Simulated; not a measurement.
**Tc of SrNiPt in the AlB2 type from its phonons**

What Tc do the phonons of SrNiPt in the AlB2 type give, and how does it depend on μ*? The cell shown first is a relaxed one, from steps not shown here.

Method: DFT PBE, scalar-relativistic, plane waves, PAW; PAW set soft_1.

The structure was built from a prototype and need not be the compound's stable phase.

### Step 1. The cell after earlier relaxation steps

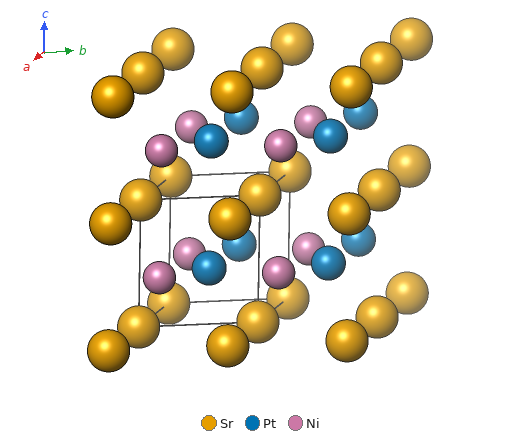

The cell as given, slightly off an axis (strontium orange, platinum blue, nickel pink). 2×2×2 cells are drawn. Some periodic images of atoms are drawn too.

### Step 2. Electron–phonon run: q 3×3×2, k 6×6×6, scattering 12×12×8

The run that gives the couplings also evaluates McMillan's and Allen and Dynes's formulas and, where asked, the Eliashberg equations, over a range of μ*.

Contents of input.yaml:

```yaml
crystal:
  lattice:
    - [4.1878580685, 0.0, 0.0]
    - [-2.0939290342, 3.6267914748, 0.0]
    - [0.0, 0.0, 4.3771918352]
  atoms:
    - { symbol: Sr, position: [0.0, 0.0, 0.0] }
    - { symbol: Pt, position: [0.3333333333, 0.6666666667, 0.5] }
    - { symbol: Ni, position: [0.6666666667, 0.3333333333, 0.5] }
kpoints:
  mp_grid: { grid: [6, 6, 6] }
hamiltonian:
  xc: pbe
  pseudopotentials: { kind: paw, paw: { folder: soft_1 } }
scf:
  occupations: { method: methfessel_paxton, width: 0.2 }
output:
  eigenvalues: true
phonons:
  method: dfpt
  qmesh: [3, 3, 2]
  temperatures: { t_max: 1000, t_step: 50 }
  qpath:
    path:
      - [[0.0, 0.0, 0.0], [0.5, 0.0, 0.0], [0.33333333, 0.33333333, 0.0], [0.0, 0.0, 0.0], [0.0, 0.0, 0.5], [0.5, 0.0, 0.5], [0.33333333, 0.33333333, 0.5], [0.0, 0.0, 0.5]]
      - [[0.5, 0.0, 0.5], [0.5, 0.0, 0.0]]
      - [[0.33333333, 0.33333333, 0.5], [0.33333333, 0.33333333, 0.0]]
    npoints: 10
  electrical_resistivity:
    mesh: [12, 12, 8]
    temperatures: [20.0, 50.0, 77.0, 100.0, 150.0, 200.0, 300.0, 400.0, 600.0, 800.0]
  superconductivity: { mesh: [12, 12, 8] }
```

On the command line:

```console
$ dft run input.yaml --threads 4 --pin off --max-ram 12288MiB --backend cpu --events-out ev --progress --plain --runs-dir out
```

Numbers of over 12 decimals in the logs are rounded to 6 here.

The program printed:

```text
Warning: phonons: the dynamical matrix that this run interpolates holds no multipole term above the dipole-dipole one, and a site of this crystal is no centre of inversion, so its interpolated transverse optical and acoustic branches and sound speeds can stay off near Gamma, and the density of states and the thermodynamics with them. What a run solves at a wave vector of phonons.qpoints, Gamma apart, where the deck admits one, is free of this, and under fd what a larger phonons.supercell samples
Engine: dft, x86_64-unknown-linux-gnu
Pseudopotentials: kind: paw
Pseudopotential: Sr, paw, valence charge 10, recommended cutoff 420 eV (normal), soft_1/Sr.paw
Pseudopotential: Pt, paw, valence charge 18, recommended cutoff 420 eV (normal), soft_1/Pt.paw
Pseudopotential: Ni, paw, valence charge 18, recommended cutoff 420 eV (normal), soft_1/Ni.paw
Functional definition: PBE
  parameter kappa = 0.804
  parameter beta = 0.066725
  exchange = pbe_x(kappa = kappa, mu = beta*pi^2/3)
  correlation = pbe_c(beta = beta)
Crystal: 3 atoms, lattice volume = 66.483 Å³
Basis set: ecut = 420 eV, 1281 PW (Γ), exchange–correlation on 60×60×60 points (8 copies of the dense FFT grid, shifted against one another)
Bands: 28, of which v1, the nominal top of the filled ones, is band 23 counted from 1 (22 counted from 0)
Symmetry: 12 space group operations
k-points: 28 of 216 (time reversal used)
Non-local potential: Sr, projectors of the file, l = 0: 3, l = 1: 2, l = 2: 2
Non-local potential: Pt, projectors of the file, l = 0: 3, l = 1: 2, l = 2: 2, l = 3: 1
Non-local potential: Ni, projectors of the file, l = 0: 3, l = 1: 2, l = 2: 3, l = 3: 1
PAW form: soft (Blöchl's): semilocal exchange-correlation on the pseudo side does not see the compensation charge
PAW one-centre angular grid: Sr, 110 points (default); XC on 64 Gauss nodes
PAW one-centre angular grid: Pt, 590 points (default); XC on 64 Gauss nodes
PAW one-centre angular grid: Ni, 590 points (default); XC on 64 Gauss nodes
Initial density: superposition of atomic densities (chi_scale 0.1, normalization cell, long waves kept (reshape's long-wave potential 0.00 eV rms))
Initial wavefunctions: pseudopotential atomic-orbital guess
Functional: x = pbe(κ = 0.804, μ = 0.219515), c = pbe(β = 0.066725)
SCF iter   1: F=—  HF=-21918.046292 eV  |F-HF|=—  |Δ(HF+E_count)|=         —  Δρ=2.54e-1  dr2=6.58e1  ethr=3.10e-3  ⟨swp⟩=6.6  Hψ=3920  notcnv=0
preconditioner: auto → Kerker (q_TF=auto, 2.566 Å⁻¹)  [metal: Δε(μ)=0.005 eV  Ē_g=8.707 eV  σ=0.200 eV  W_gap=0.02  n_scr=20 (ndim 8)  ℏωp=24.1 eV  f_vac=0.000  D(μ)=1.95/eV (n_scr^D=20)]
SCF iter   2: F=—  HF=-21912.176026 eV  |F-HF|=—  |Δ(HF+E_count)|=    5.87e0  S|Δr|=    0.00e0  Δρ=1.02e-1  dr2=1.26e1  ethr=3.10e-3  ⟨swp⟩=3.0  Hψ=1897  notcnv=0  defer=2
SCF iter   3: F=—  HF=-21910.261321 eV  |F-HF|=—  |Δ(HF+E_count)|=    1.91e0  S|Δr|=    0.00e0  Δρ=2.88e-2  dr2=1.17e0  ethr=3.10e-3  ⟨swp⟩=2.9  Hψ=1519  notcnv=0  defer=6
SCF iter   4: F=—  HF=-21910.124670 eV  |F-HF|=—  |Δ(HF+E_count)|=   1.37e-1  S|Δr|=    0.00e0  Δρ=1.38e-2  dr2=2.03e-1  ethr=2.54e-3  ⟨swp⟩=2.3  Hψ=1167  notcnv=0  defer=6
SCF iter   5: F=—  HF=-21910.078478 eV  |F-HF|=—  |Δ(HF+E_count)|=   4.62e-2  S|Δr|=    0.00e0  Δρ=5.50e-3  dr2=1.19e-2  ethr=4.41e-4  ⟨swp⟩=1.5  Hψ=1054  notcnv=0  defer=6
SCF iter   6: F=—  HF=-21910.081888 eV  |F-HF|=—  |Δ(HF+E_count)|=   3.41e-3  S|Δr|=    0.00e0  Δρ=1.48e-3  dr2=3.60e-3  ethr=2.58e-5  ⟨swp⟩=2.1  Hψ=1077  notcnv=0  defer=6
SCF iter   7: F=—  HF=-21910.081213 eV  |F-HF|=—  |Δ(HF+E_count)|=   6.74e-4  S|Δr|=    0.00e0  Δρ=8.18e-4  dr2=8.80e-4  ethr=7.83e-6  ⟨swp⟩=2.1  Hψ=1122  notcnv=0  defer=6
SCF iter   8: F=—  HF=-21910.081013 eV  |F-HF|=—  |Δ(HF+E_count)|=   2.00e-4  S|Δr|=    0.00e0  Δρ=1.86e-4  dr2=3.31e-5  ethr=1.91e-6  ⟨swp⟩=2.2  Hψ=1072  notcnv=0  defer=6
SCF iter   9: F=—  HF=-21910.080997 eV  |F-HF|=—  |Δ(HF+E_count)|=   1.55e-5  S|Δr|=    0.00e0  Δρ=3.25e-5  dr2=9.04e-7  ethr=7.20e-8  ⟨swp⟩=2.3  Hψ=1128  notcnv=0  defer=6
SCF iter  10: F=—  HF=-21910.081007 eV  |F-HF|=—  |Δ(HF+E_count)|=   9.93e-6  S|Δr|=    0.00e0  Δρ=1.18e-5  dr2=1.64e-7  ethr=1.97e-9  ⟨swp⟩=2.0  Hψ=1368  notcnv=0  defer=6
[...]
SCF 1 converged in 15 iterations: F = -21910.081007 eV  dr2 = 6.79e-12
  greatest PAW one-centre occupation: 1.001 electrons in one spin orbital (limit 2), on the Ni atom at site 2 (counted from 0), in its partial waves of l = 1
Initial density: read from a saved state, or passed on in memory by an earlier SCF of this step, an earlier step, the calling program or the single point that the run made first
[...]
eigensolver tolerance schedule: the retry pair's looser diagonalisation over-reported the residual by 12383.13 of it (diagonalisation noise at an unbounded share of the residual, at the tolerance the schedule requests for it); recorded, not acted on — ethr = c·dr2/N_el stays at c = 1.0e-1
preconditioner: auto → Resta (q_TF=auto, 2.566 Å⁻¹)  ε∞=9.2  [insulator: Δε(μ)=0.247 eV  Ē_g=8.390 eV  σ=0.200 eV  W_gap=0.63  n_scr=20 (ndim 8)  ℏωp=24.1 eV  f_vac=0.000  D(μ)=1.99/eV (n_scr^D=20)  ε∞_Penn≈9.2]
[...]
SCF 2 converged in 10 iterations: F = -21910.081007 eV  dr2 = 1.77e-12
phonons: the bands overlap, so this run is a metal and interpolates without the dipole-dipole term. If the crystal is really an insulator or semiconductor, its LO-TO splitting is missing
NSCF: frozen V_eff on 28 k-points
WARN: eigensolver did not converge in 9 slots of this pass, the one above among them; of largest residual over every band (k=8): 1 band(s) unlocked (lowest unlocked band 27, counted from 0; max residual 4.28e-4 eV among the unlocked bands, 4.28e-4 eV over every band); of lowest unlocked band (k=3): band 27
NSCF: frozen V_eff on 52 k-points
DFPT response loops at q = (0, 0, 0) (fractional): preconditioner auto → Kerker (q_TF=auto, 2.566 Å⁻¹) (partly filled bands, converged f_vac=0.000); β = 1.00, the filter's whole step (`scf.mixing.beta` (0.50) is not read by the response loops under this deck's `scf.mixing.preconditioner`; to damp them name `kerker` or `kerker_dos`, under which they read `scf.mixing.beta`, and type it under 1.00, their step now; both keys bind the ground state too); Broyden in place of MSR1
NSCF: frozen V_eff on 104 k-points
DFPT response loops at q = (0, 0, -0.5) (fractional): mixed as the last ones told, above
NSCF: frozen V_eff on 168 k-points
DFPT response loops at q = (0, 0.333333, 0) (fractional): mixed as the last ones told, above
NSCF: frozen V_eff on 168 k-points
[...]
77.00      7.4101e0              no      7.5233e0      7.5233e0      7.1839e0        9.2789e0          7.4186e0
    100.00      1.1211e1              no      1.1519e1      1.1519e1      1.0594e1        1.3915e1          1.1212e1
    150.00      1.6832e1              no      1.7826e1      1.7826e1      1.4844e1        2.3318e1          1.6867e1
    200.00      1.8973e1              no      2.0548e1      2.0548e1      1.5823e1        3.1693e1          1.9124e1
    300.00      1.9767e1              no      2.1964e1      2.1964e1      1.5373e1        4.7191e1          2.0194e1
    400.00      2.0008e1              no      2.2578e1      2.2577e1      1.4870e1        6.2430e1          2.0653e1
    600.00      2.1315e1              no      2.4504e1      2.4503e1      1.4938e1        9.1481e1          2.2249e1
    800.00      2.3880e1              no      2.7705e1      2.7705e1      1.6228e1        1.1566e2          2.5019e1
  mean free path at 20 K (of a tensor a third of its trace): 8519 nm by what each carries, 3845 by the Fermi surface alone
  Hall coefficient in a weak field at 20 K (a third of the trace): -6.323e-9 m³/C (how far it moves between the two finest meshes is not known); by each state's relaxation time: -6.192e-9 m³/C; by a constant relaxation time: -3.537e-9 m³/C
  mean free path at 50 K (of a tensor a third of its trace): 336 nm by what each carries, 182 by the Fermi surface alone
  Hall coefficient in a weak field at 50 K (a third of the trace): -4.581e-9 m³/C (how far it moves between the two finest meshes is not known); by each state's relaxation time: -4.525e-9 m³/C; by a constant relaxation time: -3.341e-9 m³/C
  mean free path at 77 K (of a tensor a third of its trace): 132 nm by what each carries, 74.4 by the Fermi surface alone
  Hall coefficient in a weak field at 77 K (a third of the trace): -4.168e-9 m³/C (how far it moves between the two finest meshes is not known); by each state's relaxation time: -4.119e-9 m³/C; by a constant relaxation time: -3.141e-9 m³/C
  mean free path at 100 K (of a tensor a third of its trace): 88.4 nm by what each carries, 49.6 by the Fermi surface alone
  Hall coefficient in a weak field at 100 K (a third of the trace): -4.003e-9 m³/C (how far it moves between the two finest meshes is not known); by each state's relaxation time: -3.942e-9 m³/C; by a constant relaxation time: -2.992e-9 m³/C
  mean free path at 150 K (of a tensor a third of its trace): 73.6 nm by what each carries, 33.8 by the Fermi surface alone
  Hall coefficient in a weak field at 150 K (a third of the trace): -4.416e-9 m³/C (how far it moves between the two finest meshes is not known); by each state's relaxation time: -4.264e-9 m³/C; by a constant relaxation time: -2.753e-9 m³/C
  mean free path at 200 K (of a tensor a third of its trace): 81.9 nm by what each carries, 30.6 by the Fermi surface alone
  Hall coefficient in a weak field at 200 K (a third of the trace): -5.125e-9 m³/C (how far it moves between the two finest meshes is not known); by each state's relaxation time: -4.848e-9 m³/C; by a constant relaxation time: -2.594e-9 m³/C
  mean free path at 300 K (of a tensor a third of its trace): 90.7 nm by what each carries, 30.3 by the Fermi surface alone
  Hall coefficient in a weak field at 300 K (a third of the trace): -5.403e-9 m³/C (how far it moves between the two finest meshes is not known); by each state's relaxation time: -5.031e-9 m³/C; by a constant relaxation time: -2.409e-9 m³/C
  mean free path at 400 K (of a tensor a third of its trace): 88.0 nm by what each carries, 30.5 by the Fermi surface alone
  Hall coefficient in a weak field at 400 K (a third of the trace): -5.105e-9 m³/C (how far it moves between the two finest meshes is not known); by each state's relaxation time: -4.765e-9 m³/C; by a constant relaxation time: -2.331e-9 m³/C
  mean free path at 600 K (of a tensor a third of its trace): 73.1 nm by what each carries, 29.5 by the Fermi surface alone
  Hall coefficient in a weak field at 600 K (a third of the trace): -4.575e-9 m³/C (how far it moves between the two finest meshes is not known); by each state's relaxation time: -4.364e-9 m³/C; by a constant relaxation time: -2.358e-9 m³/C
  mean free path at 800 K (of a tensor a third of its trace): 58.0 nm by what each carries, 26.8 by the Fermi surface alone
  Hall coefficient in a weak field at 800 K (a third of the trace): -4.283e-9 m³/C (how far it moves between the two finest meshes is not known); by each state's relaxation time: -4.157e-9 m³/C; by a constant relaxation time: -2.469e-9 m³/C
  the resistivity times a path that all electrons share, by the Fermi surface of the deck's mesh alone (a third of the trace): 5.471e-15 Ω·m²
  not converged in the mesh (λ; λ_tr; the resistivity at 20 K by 67.66 %; the resistivity at 50 K by 57.39 %; the resistivity at 77 K by 59.07 %; the resistivity at 100 K by 59.64 %; the resistivity at 150 K by 55.71 %; the resistivity at 200 K by 47.56 %; the resistivity at 300 K by 30.55 %; the resistivity at 400 K by 16.52 %; the resistivity at 600 K by 19.67 %; the resistivity at 800 K by 27.05 %): between neighb [...]
  vibrations of 18 cells: unjudged by the run; compare a larger repeat
  the changes of the potential over all sites missed a rigid shift's by 0.00 % (the site terms' by 0.01 %)
  at the force constants' own smearing the fine mesh and the k-points of their solves give squared frequencies that differ by 4.4 % of the larger at the most, at (0.3333, 0.3333, -0.5)
--- Superconductivity: potentials and phonons of a 3×3×2 supercell ---
           mesh         λ    ħω_log (meV)  μ* declared at (meV)
        12×12×8    0.0895          14.933               19.114
          6×6×4    0.0507          15.881               20.137
  λ by the species' shares of the modes' patterns: Sr 0.0256, Pt 0.0299, Ni 0.0341
  with the Fermi level up to 31.8 meV (the hardest mode) off, states and modes as they are: density of states 0.2960 to 3.4941 /eV of one spin and cell, λ 0.0394 to 0.3471
  transition temperature on the deck's mesh (K), isotropic and anisotropic, restricted to the Fermi surface (FSR) and over the full bandwidth (FBW), and the last with the density of states resolved in a narrower window:
        μ*   McMillan   Allen–Dynes      iso. FSR      iso. FBW    aniso. FSR    aniso. FBW  narrow window
      0.08      0.000         0.000    none_found    none_found    none_found    none_found     none_found
      0.10          -             -    none_found    none_found    none_found    none_found     none_found
      0.12          -             -    none_found    none_found    none_found    none_found     none_found
      0.13          -             -    none_found    none_found    none_found    none_found     none_found
      0.14          -             -    none_found    none_found    none_found    none_found     none_found
      0.16          -             -    none_found    none_found    none_found    none_found     none_found
      0.20          -             -    none_found    none_found    none_found    none_found     none_found
  none_found: no transition down to 0.1 K
  isotope coefficients −∂ln Tc/∂ln M under μ* = 0.13, the force constants as they are, of the isotropic transitions restricted to the Fermi surface and over the full bandwidth: Sr - and -, Pt - and -, Ni - and -
  not converged in the mesh (λ): between neighbouring meshes, the two finest first, λ moves by 43.41 % and the anisotropic transition temperature over the full bandwidth at μ* = 0.13 by nothing (neither mesh has one); converged means that the two finest part by at most 2.00 % and 5.00 %
  vibrations of 18 cells: unjudged by the run; compare a larger repeat
  the changes of the potential over all sites missed a rigid shift's by 0.00 % (the site terms' by 0.01 %)
  at the force constants' own smearing the fine mesh and the k-points of their solves give squared frequencies that differ by 4.4 % of the larger at the most, at (0.3333, 0.3333, -0.5)
[key lines of the parts left out:]
SCF converged after 15 iterations
Free energy (F): -21910.081007 eV
Fermi energy:    11.662611 eV
```

The job ended after 3.9 min (4 threads of Intel Xeon Platinum 8488C (Sapphire Rapids), shared host; peak memory 4.3 GiB).

The column dr2 measures how far the density is from self-consistency, as an energy; F and HF (Harris–Foulkes) agree once it is small.

This run has no spin polarisation, although Ni can carry a moment.

Numbers from this step:

```yaml
volume_per_atom: 22.16 Å³/atom
metallic_on_mesh: yes
gap_on_the_k_mesh: 0 eV
zero_point_energy: 0.07302 eV/cell
share_of_imaginary_modes_in_the_plain_interpolation_between_solved_wavevectors: 0
highest_frequency_solved_or_plainly_interpolated: 255.5 cm⁻¹
debye_temperature_second_moment: 271 K
resistivity_at_300_k: 19.77 μΩ cm, mean of the axes
coupling_constant_lambda: 0.08955
density_of_states_at_the_fermi_level: 1.462 states/eV a spin and cell
log_mean_phonon_energy_omega_log: 14.93 meV
transport_coupling_constant_lambda_tr: 0.1303, 0.1303, 0.1246 (xx, yy, zz)
drude_plasma_energy: 1.573, 1.573, 1.582 eV (xx, yy, zz)
resistivity_times_mean_free_path: 40.86, 40.86, 82.41 × 10⁻¹⁶ Ω m² (xx, yy, zz)
second_moment_phonon_energy_omega: 19.11 meV
```

An empty cell: under 1 mK by a formula, or no transition down to the floor of the Eliashberg search. Transition temperatures:

```csv
μ*,McMillan Tc (K),Allen–Dynes Tc (K)
0.08,-,-
0.1,-,-
0.12,-,-
0.13,-,-
0.14,-,-
0.16,-,-
0.2,-,-
```

[end of part 1 of 2]

[Logs are printed without paths, hosts, clocks, repeated set-up lines and the standing remarks that a program may print on its own settings, such as how far it seeks lower states.]

[Hosts, paths, dates, database ids (printed as entryN), source tags and the programs' standing remarks are cut or masked in the printed files.]
